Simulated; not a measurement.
## Run report: BSiN₂H₅ (charge +1), geometry relaxation

- system: BSiN₂H₅, charge +1, multiplicity 2
- method: HF/6-31G*, UHF

The geometry was optimised with HF/6-31G*. Figures and captions count atoms from 1; the log counts them from 0 in places.

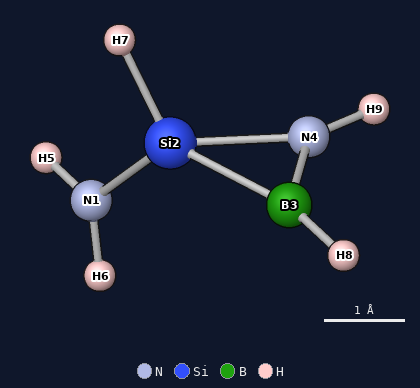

Fig. 1: The starting structure (ball-and-stick view, seen at a tilt; atoms are numbered from 1 in the order of the input).

Key numbers:

| quantity | value |
| --- | --- |
| outcome | converged |
| total energy | −425.179462 hartree |
| basis functions | 74 |
| largest force | 0.004 eV/Å |
| ⟨S²⟩ | 0.757 |
| SCF solution under orbital rotations | stable |
| hardware | 1 thread of Arm Neoverse V2, 24 GiB of memory available, shared host |
| wall time | 20 s |
| peak memory | 0.17 GiB |

Input:
```yaml
crystal:
  periodic: [false, false, false]
  atoms:
    - {symbol: N, position_ang: [-0.639199, 1.597740, 0.223885]}
    - {symbol: Si, position_ang: [0.260264, 0.174822, 0.519409]}
    - {symbol: B, position_ang: [-0.230247, -1.633227, 0.108252]}
    - {symbol: "N", position_ang: [0.644455, -0.973086, -0.742695]}
    - {symbol: H, position_ang: [-0.219394, 2.501942, 0.205378]}
    - {symbol: H, position_ang: [-1.552792, 1.592312, -0.174545]}
    - {symbol: H, position_ang: [1.423200, 0.610166, 1.308576]}
    - {symbol: H, position_ang: [-0.723389, -2.710369, 0.121030]}
    - {symbol: H, position_ang: [1.125603, -1.206600, -1.586490]}
basis:
  gaussian:
    orbitals: "6-31G*"
magnetization:
  spin_polarized: true
  initial_magnetization: 1
total_charge: 1
hamiltonian:
  xc: hf
relax: {}
```

Run as:
```bash
dft run input.yaml --threads 1 --pin off --max-ram 3480MiB --events-out events.jsonl --progress --plain --runs-dir runs
```

The program's output:
```
The last accepted step is kept in runs//last_step.txt (removed where the run ends without a failure and the disk answers)
Functional definition: HF
  name "HF"
  exchange = exact_x
  correlation = 0
828 factors; integrals over basis functions are off by at most 3.9e-4 eV
mean field evaluation 1: about -11561.0392 eV, gradient 4.1e1 eV
mean field evaluation 2: about -11561.1080 eV, gradient 4.1e1 eV
mean field evaluation 4: about -11568.3027 eV, gradient 3.1e0 eV
mean field evaluation 8: about -11568.4275 eV, gradient 3.2e-1 eV
mean field evaluation 16: about -11566.8117 eV, gradient 1.1e1 eV
mean field evaluation 32: about -11560.1680 eV, gradient 3.5e1 eV
mean field evaluation 64: about -11568.3196 eV, gradient 1.2e0 eV
mean field -11568.43266213 eV, -425.1320589680 hartree, gradient 6.9e-5 eV, S^2 0.759487; 2 other end points of the search recorded, 0 dependent functions left out
the calculation of the forces begins
reference -11568.43266213 eV, -425.1320589680 hartree; 19, 18 occupied and 55, 56 virtual orbitals, 828 factors
relax step   1: F+E_penalty+E_count = -11568.43266213 eV  Δ(F+E_penalty+E_count) = +0.000e0 eV  max|allowed force component| = 5.956e0 eV/Å  Δτ_max = 0.0000 Å  (125 SCF iters, accepted)
these checks for a lower state are left out or cut short: starts, cluster_reference, orbital_swaps, neighbouring_geometries, increment
828 factors; integrals over basis functions are off by at most 4.3e-4 eV
mean field -11569.34534108 eV, -425.1655993007 hartree, gradient 2.8e-5 eV, S^2 0.756585; 0 other end points of the search recorded, 0 dependent functions left out
the calculation of the forces begins
reference -11569.34534108 eV, -425.1655993007 hartree; 19, 18 occupied and 55, 56 virtual orbitals, 828 factors
relax step   2: F+E_penalty+E_count = -11569.34534108 eV  Δ(F+E_penalty+E_count) = -9.127e-1 eV  max|allowed force component| = 2.359e0 eV/Å  Δτ_max = 0.1964 Å  (40 SCF iters, accepted)
these checks for a lower state are left out or cut short: starts, cluster_reference, orbital_swaps, neighbouring_geometries, increment
828 factors; integrals over basis functions are off by at most 4.1e-4 eV
mean field -11569.58805392 eV, -425.1745188332 hartree, gradient 3.5e-5 eV, S^2 0.756928; 0 other end points of the search recorded, 0 dependent functions left out
the calculation of the forces begins
reference -11569.58805392 eV, -425.1745188332 hartree; 19, 18 occupied and 55, 56 virtual orbitals, 828 factors
relax step   3: F+E_penalty+E_count = -11569.58805392 eV  Δ(F+E_penalty+E_count) = -2.427e-1 eV  max|allowed force component| = 1.735e0 eV/Å  Δτ_max = 0.1948 Å  (41 SCF iters, accepted)
these checks for a lower state are left out or cut short: starts, cluster_reference, orbital_swaps, neighbouring_geometries, increment
828 factors; integrals over basis functions are off by at most 3.8e-4 eV
mean field -11569.68192869 eV, -425.1779686672 hartree, gradient 2.2e-5 eV, S^2 0.757138; 0 other end points of the search recorded, 0 dependent functions left out
the calculation of the forces begins
reference -11569.68192869 eV, -425.1779686672 hartree; 19, 18 occupied and 55, 56 virtual orbitals, 828 factors
relax step   4: F+E_penalty+E_count = -11569.68192869 eV  Δ(F+E_penalty+E_count) = -9.387e-2 eV  max|allowed force component| = 9.884e-1 eV/Å  Δτ_max = 0.1447 Å  (42 SCF iters, accepted)
these checks for a lower state are left out or cut short: starts, cluster_reference, orbital_swaps, neighbouring_geometries, increment
828 factors; integrals over basis functions are off by at most 3.8e-4 eV
mean field evaluation 96: about -11569.7052 eV, gradient 2.0e-5 eV
mean field -11569.70519994 eV, -425.1788238698 hartree, gradient 2.9e-5 eV, S^2 0.757117; 0 other end points of the search recorded, 0 dependent functions left out
the calculation of the forces begins
reference -11569.70519994 eV, -425.1788238698 hartree; 19, 18 occupied and 55, 56 virtual orbitals, 828 factors
relax step   5: F+E_penalty+E_count = -11569.70519994 eV  Δ(F+E_penalty+E_count) = -2.327e-2 eV  max|allowed force component| = 4.974e-1 eV/Å  Δτ_max = 0.1999 Å  (40 SCF iters, accepted)
these checks for a lower state are left out or cut short: starts, cluster_reference, orbital_swaps, neighbouring_geometries, increment
828 factors; integrals over basis functions are off by at most 3.8e-4 eV
mean field -11569.72045092 eV, -425.1793843332 hartree, gradient 2.0e-5 eV, S^2 0.757148; 0 other end points of the search recorded, 0 dependent functions left out
the calculation of the forces begins
reference -11569.72045092 eV, -425.1793843332 hartree; 19, 18 occupied and 55, 56 virtual orbitals, 828 factors
relax step   6: F+E_penalty+E_count = -11569.72045092 eV  Δ(F+E_penalty+E_count) = -1.525e-2 eV  max|allowed force component| = 1.555e-1 eV/Å  Δτ_max = 0.0603 Å  (41 SCF iters, accepted)
these checks for a lower state are left out or cut short: starts, cluster_reference, orbital_swaps, neighbouring_geometries, increment
828 factors; integrals over basis functions are off by at most 3.8e-4 eV
mean field -11569.72041654 eV, -425.1793830697 hartree, gradient 2.4e-5 eV, S^2 0.756905; 0 other end points of the search recorded, 0 dependent functions left out
the calculation of the forces begins
reference -11569.72041654 eV, -425.1793830697 hartree; 19, 18 occupied and 55, 56 virtual orbitals, 828 factors
relax step   7: F+E_penalty+E_count = -11569.72041654 eV  Δ(F+E_penalty+E_count) = +3.438e-5 eV  max|allowed force component| = 5.562e-2 eV/Å  Δτ_max = 0.0649 Å  (39 SCF iters, rejected (line search))
these checks for a lower state are left out or cut short: starts, cluster_reference, orbital_swaps, neighbouring_geometries, increment
828 factors; integrals over basis functions are off by at most 3.8e-4 eV
mean field -11569.72231867 eV, -425.1794529718 hartree, gradient 2.4e-5 eV, S^2 0.757079; 0 other end points of the search recorded, 0 dependent functions left out
the calculation of the forces begins
reference -11569.72231867 eV, -425.1794529718 hartree; 19, 18 occupied and 55, 56 virtual orbitals, 828 factors
relax step   8: F+E_penalty+E_count = -11569.72231867 eV  Δ(F+E_penalty+E_count) = -1.868e-3 eV  max|allowed force component| = 3.478e-2 eV/Å  Δτ_max = 0.0325 Å  (41 SCF iters, accepted)
these checks for a lower state are left out or cut short: starts, cluster_reference, orbital_swaps, neighbouring_geometries, increment
828 factors; integrals over basis functions are off by at most 3.8e-4 eV
mean field -11569.72219851 eV, -425.1794485558 hartree, gradient 2.9e-5 eV, S^2 0.757011; 0 other end points of the search recorded, 0 dependent functions left out
the calculation of the forces begins
reference -11569.72219851 eV, -425.1794485558 hartree; 19, 18 occupied and 55, 56 virtual orbitals, 828 factors
relax step   9: F+E_penalty+E_count = -11569.72219851 eV  Δ(F+E_penalty+E_count) = +1.202e-4 eV  max|allowed force component| = 7.918e-2 eV/Å  Δτ_max = 0.0182 Å  (35 SCF iters, rejected (line search))
these checks for a lower state are left out or cut short: starts, cluster_reference, orbital_swaps, neighbouring_geometries, increment
828 factors; integrals over basis functions are off by at most 3.8e-4 eV
mean field evaluation 128: about -11569.7226 eV, gradient 8.9e-4 eV
mean field -11569.72255120 eV, -425.1794615170 hartree, gradient 1.8e-5 eV, S^2 0.757066; 0 other end points of the search recorded, 0 dependent functions left out
the calculation of the forces begins
reference -11569.72255120 eV, -425.1794615170 hartree; 19, 18 occupied and 55, 56 virtual orbitals, 828 factors
relax step  10: F+E_penalty+E_count = -11569.72255120 eV  Δ(F+E_penalty+E_count) = -2.325e-4 eV  max|allowed force component| = 3.426e-3 eV/Å  Δτ_max = 0.0091 Å  (33 SCF iters, accepted)
```

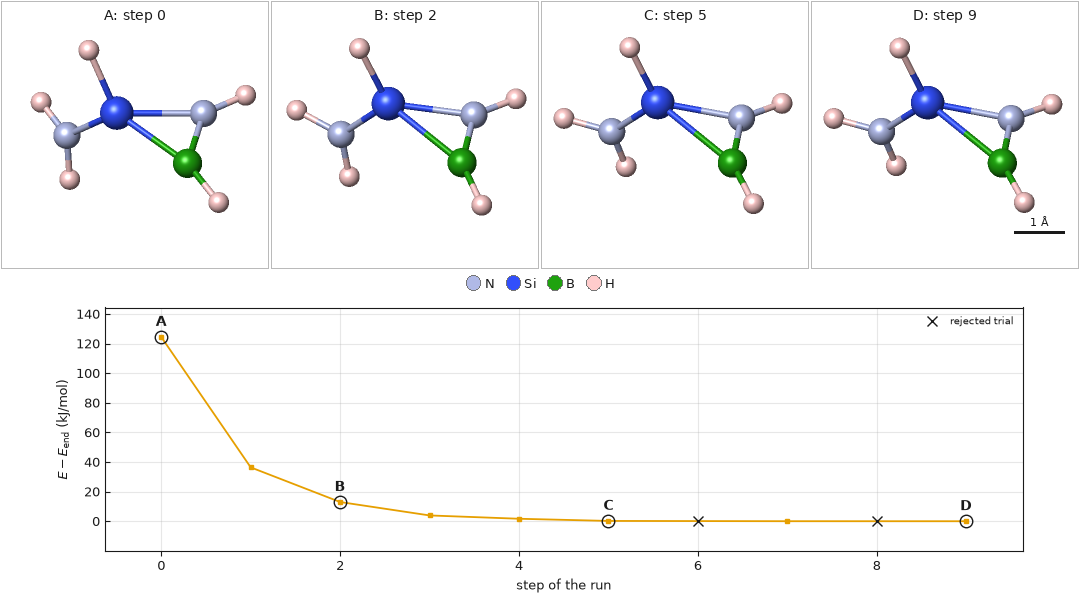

Fig. 2: Frames of the relaxation (ball-and-stick view, seen at a tilt) above the curves, on which the letters mark them (the first geometry is step 0 here and step 1 in the log).

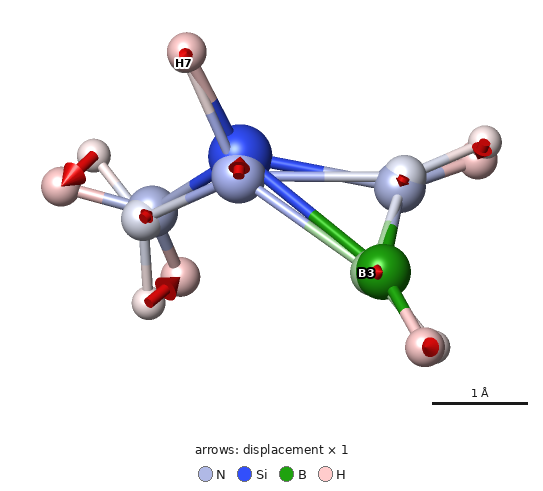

Fig. 3: Start (faint) and end (solid) with the displacements as red arrows, at true length (ball-and-stick view, seen at a tilt). The two geometries are laid on each other by the best rigid fit. H5 moves most after the best rigid fit: 0.58 Å. Largest moves by element: H 0.58 Å, Si 0.26 Å, N 0.15 Å, B 0.13 Å. Among the contacts that change: Si2–B3 1.918 → 2.191 Å, N1–Si2 1.709 → 1.651 Å, Si2–N4 1.749 → 1.711 Å, B3–N4 1.387 → 1.360 Å. Among the angles that change: Si2–N4–B3 74.4° → 90.3°, N4–B3–H8 134.6° → 149.8°, Si2–N4–H9 150.3° → 137.6°. The energy falls by 124.5 kJ/mol in 9 geometry steps. The largest force component goes from 6 to 0.0034 eV/Å. The line search rejected the trial steps at points 6, 8 (counted from 0) and went back. (Atoms are counted from 1 in the order of the input.)

```
828 factors; integrals over basis functions are off by at most 3.8e-4 eV
mean field -11569.72255120 eV, -425.1794615170 hartree, gradient 1.8e-5 eV, S^2 0.757066; 1 other end points of the search recorded, 0 dependent functions left out
the calculation of the forces begins
reference -11569.72255120 eV, -425.1794615170 hartree; 19, 18 occupied and 55, 56 virtual orbitals, 828 factors
Total energy: -11569.72255120 eV, -425.1794615170 hartree
Atom 0 at    -0.556925     1.610623     0.096644 Å, force     0.002098     0.000001     0.000198 eV/Å
Atom 1 at     0.437960     0.327606     0.396292 Å, force    -0.000352     0.003426     0.001252 eV/Å
Atom 2 at    -0.187490    -1.753161     0.113571 Å, force    -0.000260    -0.002933    -0.001597 eV/Å
Atom 3 at     0.525891    -0.958411    -0.728192 Å, force    -0.000415    -0.001285    -0.000215 eV/Å
Atom 4 at    -0.550691     2.437695     0.661905 Å, force    -0.000966     0.002133     0.001005 eV/Å
Atom 5 at    -1.264774     1.633043    -0.610640 Å, force    -0.001532     0.000816    -0.000488 eV/Å
Atom 6 at     1.492819     0.549883     1.363645 Å, force    -0.000860    -0.001946    -0.000169 eV/Å
Atom 7 at    -0.708951    -2.776447     0.338889 Å, force     0.000954     0.000882     0.001781 eV/Å
Atom 8 at     0.900663    -1.117131    -1.649314 Å, force     0.001333    -0.001094    -0.001766 eV/Å
Dipole moment:    -0.031283    -0.045840    -0.082152 e Å
```

Trajectory as extended XYZ (Å, eV, eV/Å), 10 frames, from step=1 to step=10:
```
9
Properties=species:S:1:pos:R:3:forces:R:3 step=1 energy=-11568.43266
N    -0.6392    1.5977    0.2239    0.0235  -2.2569  -0.0227
Si    0.2603    0.1748    0.5194    2.2993   5.9562  -0.9862
B    -0.2302   -1.6332    0.1083    1.2665  -3.3724  -4.0054
N     0.6445   -0.9731   -0.7427   -2.9866  -0.7012   3.9441
H    -0.2194    2.5019    0.2054    0.1509   0.2076   0.4919
H    -1.5528    1.5923   -0.1745   -0.1534   0.1665  -0.1999
H     1.4232    0.6102    1.3086   -0.4120  -0.6824   0.2436
H    -0.7234   -2.7104    0.1210   -0.3500   0.4854   0.8645
H     1.1256   -1.2066   -1.5865    0.1618   0.1971  -0.3298
9
Properties=species:S:1:pos:R:3:forces:R:3 step=2 energy=-11569.34534
N    -0.6411    1.5907    0.1669    1.1000   0.0517   0.2148
Si    0.3857    0.2716    0.4128    0.6041   2.3078  -0.1101
B    -0.1940   -1.6479    0.0656   -0.4239  -2.3594  -0.9255
N     0.6443   -0.9966   -0.7581   -0.5860   0.5621   1.1985
H    -0.3252    2.5523    0.3630   -0.5413  -1.2526  -0.0147
H    -1.5437    1.5516   -0.2635    0.0884   0.0930  -0.1329
H     1.4496    0.5493    1.4020   -0.3985  -0.2135  -0.4830
H    -0.7754   -2.6743    0.2194    0.0653   0.5739   0.3330
H     1.0882   -1.2429   -1.6253    0.0918   0.2371  -0.0800
9
Properties=species:S:1:pos:R:3:forces:R:3 step=3 energy=-11569.58805
N    -0.6121    1.5908    0.1160    0.6358   1.2402   0.7209
Si    0.4198    0.3123    0.3874    0.1356   0.3925  -0.1221
B    -0.1949   -1.6996    0.0586   -0.4327  -0.9936   0.0998
N     0.6188   -0.9930   -0.7412   -0.0343   0.5198   0.1608
H    -0.4055    2.5262    0.5386   -0.5879  -1.7349  -0.7508
H    -1.4742    1.5593   -0.4008    0.2898   0.1382   0.0481
H     1.4761    0.5559    1.3648   -0.1392   0.0085  -0.2311
H    -0.7916   -2.6919    0.2852    0.0958   0.2577   0.0476
H     1.0522   -1.2063   -1.6257    0.0371   0.1716   0.0268
9
Properties=species:S:1:pos:R:3:forces:R:3 step=4 energy=-11569.68193
N    -0.5865    1.5995    0.1026   -0.0063   0.8519   0.4169
Si    0.4210    0.3202    0.3936    0.1316  -0.1145  -0.2140
B    -0.1946   -1.7372    0.0748   -0.0967  -0.2109   0.0638
N     0.5817   -0.9810   -0.7336   -0.1201   0.2109   0.1491
H    -0.4664    2.4759    0.6267   -0.3064  -0.9884  -0.6502
H    -1.3884    1.5994   -0.5101    0.3741   0.0946   0.2363
H     1.4899    0.5717    1.3407   -0.0299   0.0066  -0.0239
H    -0.7703   -2.7291    0.3189    0.0416   0.0523  -0.0005
H     1.0021   -1.1659   -1.6307    0.0122   0.0975   0.0227
9
Properties=species:S:1:pos:R:3:forces:R:3 step=5 energy=-11569.70520
N    -0.5563    1.6013    0.1010   -0.1828   0.0433  -0.1967
Si    0.4500    0.3227    0.3982    0.0139   0.1315   0.2133
B    -0.1563   -1.7711    0.1313   -0.3738  -0.0759   0.1117
N     0.5459   -0.9760   -0.7095    0.2721   0.2840  -0.4974
H    -0.5893    2.4231    0.6793    0.0797  -0.1645  -0.0839
H    -1.2382    1.6296   -0.6385    0.1403  -0.0284   0.2152
H     1.5145    0.5687    1.3500   -0.0211  -0.0392   0.0094
H    -0.7565   -2.7576    0.3306    0.1469  -0.0319   0.0361
H     0.8747   -1.0870   -1.6595   -0.0752  -0.1189   0.1922
9
Properties=species:S:1:pos:R:3:forces:R:3 step=6 energy=-11569.72045
N    -0.5577    1.6064    0.0959   -0.1555   0.0912  -0.0603
Si    0.4406    0.3262    0.3959    0.0452  -0.0577   0.0072
B    -0.1865   -1.7528    0.1100   -0.0673  -0.0469   0.0193
N     0.5411   -0.9669   -0.7245    0.0629   0.0971  -0.1496
H    -0.5492    2.4347    0.6636   -0.0030  -0.0874  -0.0773
H    -1.2830    1.6216   -0.5990    0.1386   0.0078   0.1208
H     1.5017    0.5605    1.3536   -0.0066  -0.0082   0.0054
H    -0.7379   -2.7618    0.3370    0.0507   0.0280  -0.0051
H     0.9194   -1.1142   -1.6496   -0.0648  -0.0240   0.1397
9
Properties=species:S:1:pos:R:3:forces:R:3 step=7 energy=-11569.72042 accepted=F
N    -0.5536    1.6074    0.0944    0.0428  -0.0151   0.0095
Si    0.4345    0.3225    0.4114   -0.0324   0.0201  -0.0556
B    -0.1769   -1.7587    0.1142    0.0254   0.0022   0.0338
N     0.5266   -0.9542   -0.7251   -0.0329   0.0057  -0.0154
H    -0.5361    2.4479    0.6386   -0.0227   0.0044   0.0210
H    -1.2548    1.6237   -0.6195   -0.0057   0.0103   0.0042
H     1.4788    0.5397    1.3909    0.0129   0.0031  -0.0083
H    -0.6908   -2.7836    0.3432   -0.0288  -0.0255  -0.0054
H     0.8607   -1.0911   -1.6653    0.0415  -0.0052   0.0163
9
Properties=species:S:1:pos:R:3:forces:R:3 step=8 energy=-11569.72232
N    -0.5592    1.6103    0.0982    0.0233  -0.0200  -0.0015
Si    0.4380    0.3278    0.3963   -0.0104   0.0307  -0.0114
B    -0.1903   -1.7536    0.1149    0.0125   0.0052  -0.0314
N     0.5254   -0.9599   -0.7262   -0.0012   0.0132   0.0348
H    -0.5464    2.4399    0.6594   -0.0038   0.0056   0.0103
H    -1.2701    1.6334   -0.6059    0.0001  -0.0077  -0.0012
H     1.4960    0.5556    1.3597   -0.0114  -0.0117  -0.0023
H    -0.7110   -2.7788    0.3303   -0.0094  -0.0109   0.0223
H     0.9062   -1.1210   -1.6440    0.0002  -0.0045  -0.0196
9
Properties=species:S:1:pos:R:3:forces:R:3 step=9 energy=-11569.72220 accepted=F
N    -0.5554    1.6123    0.0949   -0.0023   0.0163  -0.0030
Si    0.4389    0.3294    0.3937   -0.0051  -0.0432   0.0497
B    -0.1838   -1.7545    0.1126   -0.0365  -0.0099   0.0792
N     0.5248   -0.9573   -0.7294    0.0289   0.0097  -0.0738
H    -0.5543    2.4361    0.6649    0.0006   0.0047  -0.0038
H    -1.2587    1.6370   -0.6167   -0.0047   0.0037  -0.0010
H     1.4880    0.5431    1.3698   -0.0018   0.0106  -0.0203
H    -0.7030   -2.7774    0.3467    0.0081   0.0051  -0.0222
H     0.8920   -1.1150   -1.6537    0.0129   0.0032  -0.0047
9
Properties=species:S:1:pos:R:3:forces:R:3 step=10 energy=-11569.72255
N    -0.5569    1.6106    0.0966    0.0021   0.0000   0.0002
Si    0.4380    0.3276    0.3963   -0.0004   0.0034   0.0013
B    -0.1875   -1.7532    0.1136   -0.0003  -0.0029  -0.0016
N     0.5259   -0.9584   -0.7282   -0.0004  -0.0013  -0.0002
H    -0.5507    2.4377    0.6619   -0.0010   0.0021   0.0010
H    -1.2648    1.6330   -0.6106   -0.0015   0.0008  -0.0005
H     1.4928    0.5499    1.3636   -0.0009  -0.0019  -0.0002
H    -0.7090   -2.7764    0.3389    0.0010   0.0009   0.0018
H     0.9007   -1.1171   -1.6493    0.0013  -0.0011  -0.0018
```

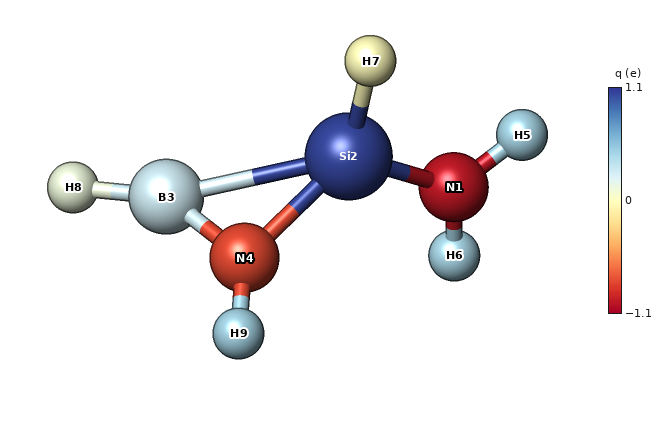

Fig. 4: Mulliken charges, as the colour of each atom (ball-and-stick view, seen at a tilt; atoms are numbered from 1 in the order of the input; Mulliken charges depend strongly on the basis). By element: N −0.98 to −0.78, Si +1.04, B +0.28 and H −0.02 to +0.45 e.
